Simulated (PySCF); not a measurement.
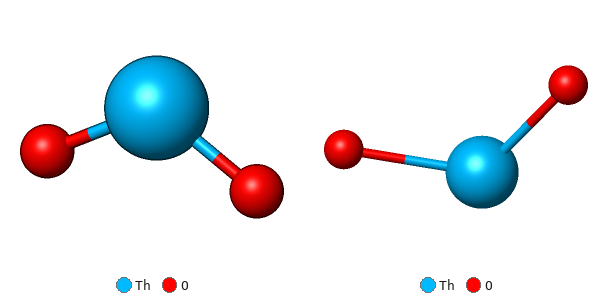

Both panels show the same species.

The species is neutral and a spin singlet. The geometry was computed by an optimisation with PBE0/RSC97/def2-TZVP with core potentials.

What does the picture show?

Formula ThO2. The point group is C2v. Coordination: 1 Th bent.

More results for the same structure follow; atom numbers are the same in all pictures, views and colours differ.

## Shape

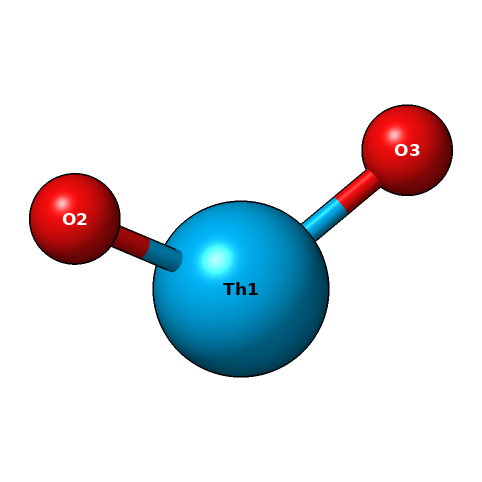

Numbered structure.

Give the bond lengths.

```
  bond  length (Å)
Th1–O2       1.885
Th1–O3       1.885
```

## Dipole moment

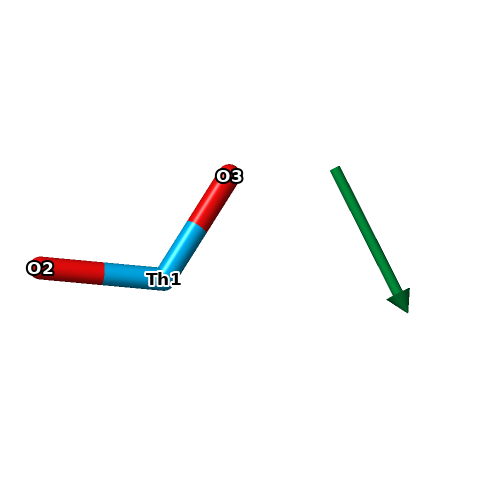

The arrow beside the molecule shows the direction of the dipole moment, from the negative to the positive end (its length means nothing). Method: RKS-based PBE0, Th Stuttgart RSC 1997 with ECP60, O def2-TZVP; scalar-relativistic core potentials; density fitting (PySCF 2.14.0).

Question: How large is the dipole moment?

Answer: 6.66 D; it points from the side of O2, O3 to the side of Th1 (the outermost atoms at the two ends).

## Vibrations

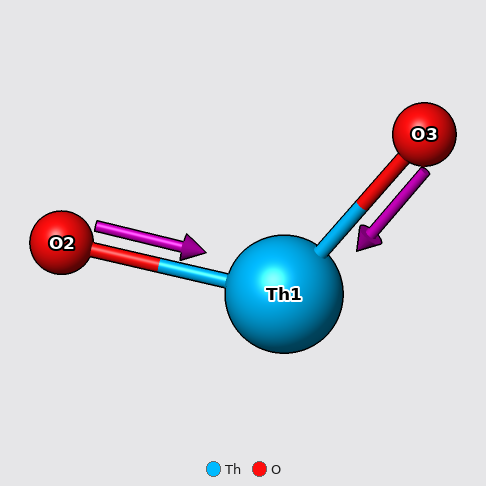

The arrows show one normal mode. Harmonic vibrations computed with RKS-based PBE0, Th Stuttgart RSC 1997 with ECP60, O def2-TZVP; scalar-relativistic core potentials; density fitting (PySCF 2.14.0) at a stationary point of the same level.

Question: Describe the motion.

Answer: Mostly in-phase stretching of 2 Th–O bonds.

Question: Estimate its harmonic wavenumber.

Answer: 843 cm⁻¹, symmetry a1 in C2v, infrared intensity 129 km/mol; it is mode 3 of 3 counted from the lowest.

## Charges

The questions are on atomic polar tensor charges. Properties computed with RKS-based PBE0, Th Stuttgart RSC 1997 with ECP60, O def2-TZVP; scalar-relativistic core potentials; density fitting (PySCF 2.14.0).

Give the atomic polar tensor charges atom by atom.

```json
{"atom": "Th1", "value (e)": "2.24"}
{"atom": "O2", "value (e)": "−1.12"}
{"atom": "O3", "value (e)": "−1.12"}
```

The search tried a few shapes and spins; others may lie lower.

Cost: the PySCF run behind this (3 atoms in its input) took 50 s of wall time on 4 threads of Arm Neoverse V2. The host was shared, so the time is rough.
